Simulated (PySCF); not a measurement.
**Excited-state calculation, with input and output: C₄H₈**

- system: C₄H₈, SMILES C=C(C)C
- method: TDDFT wB97X-D/def2-SVPD, vertical, gas phase, core orbitals frozen in the response (PySCF 2.14.0)

The geometry comes from this level: PBE0-D3(BJ)/def2-SVP.

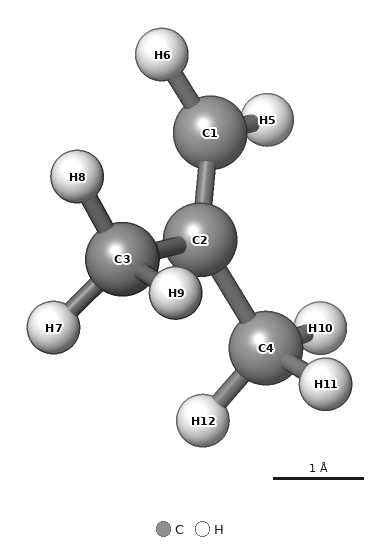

**Figure 1.** The structure (ball-and-stick view, seen at a tilt; atoms are numbered from 1 in the order of the input). Bond lengths as drawn: C–C 1.34 to 1.50 Å and C–H 1.09 to 1.10 Å.

**The input**
```
{"job": {"kind": "uv", "xc": "wB97X-D", "basis": "def2-SVPD", "ip": true}, "charge": 0, "multiplicity": 1}
C      1.353407    -0.344625     0.706610
C      0.195702    -0.053200     0.101910
C     -1.066740    -0.810819     0.387876
C      0.077692     1.050932    -0.906506
H      2.267197     0.215790     0.489612
H      1.425638    -1.153796     1.439086
H     -1.852789    -0.134615     0.765445
H     -0.911198    -1.605801     1.130372
H     -1.466667    -1.269889    -0.532376
H      1.032412     1.571941    -1.061421
H     -0.264204     0.658124    -1.879517
H     -0.674969     1.793181    -0.590081
```

The first line tells a small driver script what to run in PySCF; the rest is the geometry in Å.

Command:
```bash
OMP_NUM_THREADS=1 python <driver script> task.json out
```

**The program's output**
```
coarse grid: 9304 points
cycle   1  E = -157.0199497360  dE =  2.677e-01  |g| = 2.345e-01  |ddm| = 4.761e+00
cycle   2  E = -157.0313015837  dE = -1.135e-02  |g| = 1.496e-01  |ddm| = 6.856e-01
cycle   3  E = -157.0369720954  dE = -5.671e-03  |g| = 2.258e-02  |ddm| = 2.795e-01
cycle   4  E = -157.0370940214  dE = -1.219e-04  |g| = 1.491e-02  |ddm| = 8.069e-02
cycle   5  E = -157.0371506324  dE = -5.661e-05  |g| = 1.340e-03  |ddm| = 2.340e-02
cycle   6  E = -157.0371515125  dE = -8.801e-07  |g| = 5.229e-04  |ddm| = 8.088e-03
final grid: 87808 points
cycle   7  E = -157.0648125062  dE = -6.327e-05  |g| = 2.481e-03  |ddm| = 1.212e-01
cycle   8  E = -157.0648140853  dE = -1.579e-06  |g| = 1.480e-03  |ddm| = 1.301e-02
cycle   9  E = -157.0648145936  dE = -5.083e-07  |g| = 3.003e-04  |ddm| = 3.598e-03
cycle  10  E = -157.0648146221  dE = -2.853e-08  |g| = 1.516e-04  |ddm| = 1.240e-03
cycle  11  E = -157.0648146278  dE = -5.673e-09  |g| = 2.367e-05  |ddm| = 2.562e-04
cycle  12  E = -157.0648146281  dE = -2.454e-10  |g| = 7.164e-06  |ddm| = 1.021e-04
```

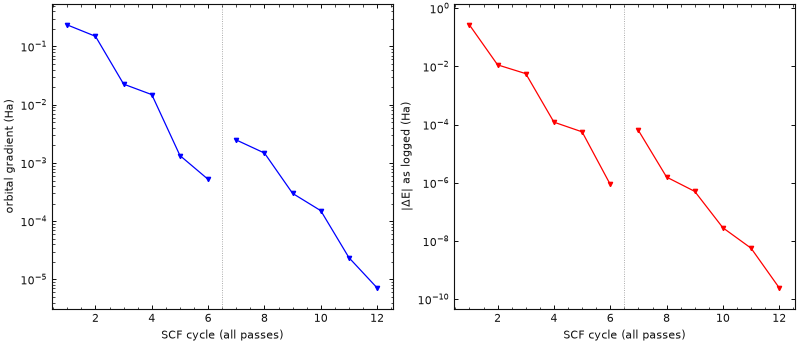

**Figure 2.** Convergence of the self-consistent field: orbital gradient and size of the energy change against the SCF cycle. The dotted line marks the change from a coarse to the final integration grid. The first 6 cycles use a coarse grid, the final grid takes over at cycle 7, and the field converges after 12 cycles in all.

```
converged SCF energy = -157.0648146281

Static polarisability (au): isotropic 51.970, principal 40.963 51.799 63.147

Singlet excitations
state   eV       nm        f      main configurations
  1   7.0124    176.8   0.00731   H->L+1 0.92
  2   7.2617    170.7   0.44834   H->L 0.96
  3   8.1783    151.6   0.03750   H->L+3 0.91
  4   8.3072    149.2   0.00000   H->L+2 0.76, H->L+5 0.14
  5   8.3713    148.1   0.00000   H-1->L 0.87, H->L+2 0.10
  6   8.8271    140.5   0.04221   H->L+4 0.83
  7   8.9441    138.6   0.00002   H->L+5 0.81, H->L+2 0.11
  8   9.0626    136.8   0.00026   H-2->L 0.91
  9   9.4762    130.8   0.01900   H->L+7 0.83
 10   9.5644    129.6   0.00000   H-3->L 0.95

Triplet excitations (Tamm-Dancoff, eV): 4.4229 6.9947 7.9508 8.1255
Vertical ionisation energy (delta-SCF) = 9.2323 eV
```

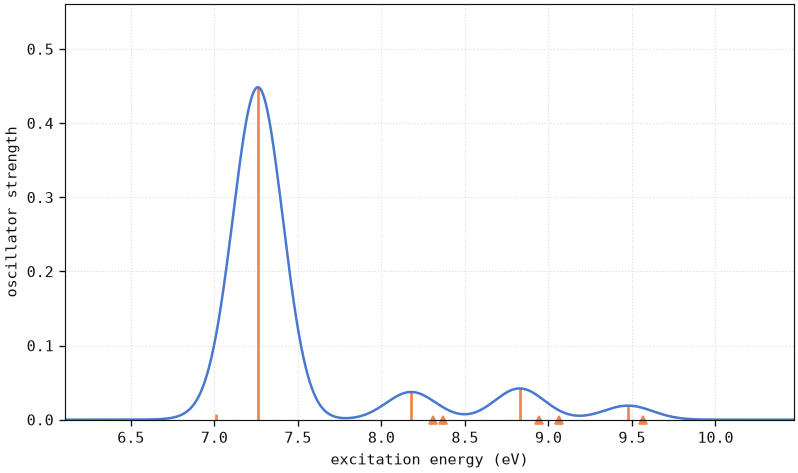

**Figure 3.** Computed excitations as sticks (degenerate states added up, dark ones marked on the axis), with a Gaussian envelope of 0.35 eV full width at half maximum, scaled to the tallest. Of the 10 states the lowest lies at 7.01 eV (f = 0.007); the strongest line is at 7.26 eV, or 171 nm (f = 0.448).

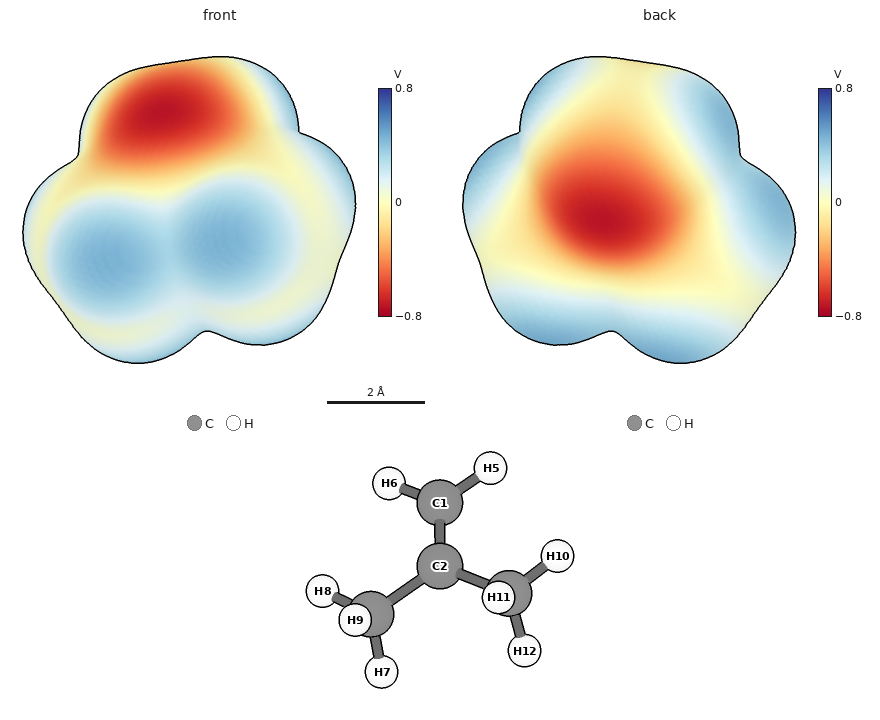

**Figure 4.** The electrostatic potential painted on the density surface at 0.001 e/bohr³, seen at a tilt and from behind; the colour scale runs from red (negative) to blue (positive). The bare structure is drawn below in the same view.

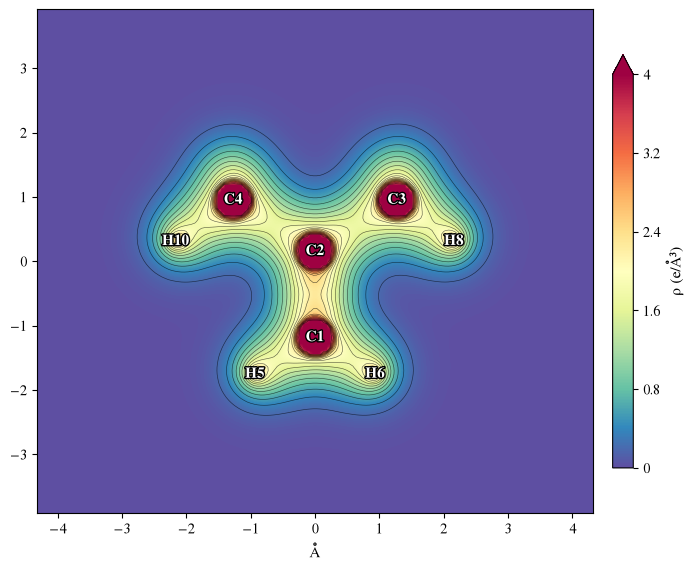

**Figure 5.** Total electron density on the plane of atoms C2, C1 and H5. The plane passes through C and H nuclei. C–C (1.34 Å): ρ is about 2.3 e/Å³ halfway. C–H (1.09 Å): ρ at the midpoint is about 1.9 e/Å³. C–C (1.50 Å): ρ is about 1.7 e/Å³ halfway.

**Key numbers**

```csv
quantity,value
outcome,converged
total energy,−157.064815 hartree
HOMO,−8.89 eV
LUMO,2.30 eV
dipole moment,0.58 D
mean polarisability,51.97 a.u.
vertical ionisation energy,9.23 eV
lowest singlet excitation,7.01 eV
hardware,"1 CPU thread, shared host"
wall time,25 s
peak memory,0.59 GiB
```

Hardware used: one thread of Arm Neoverse V1. The machine was shared with other jobs.
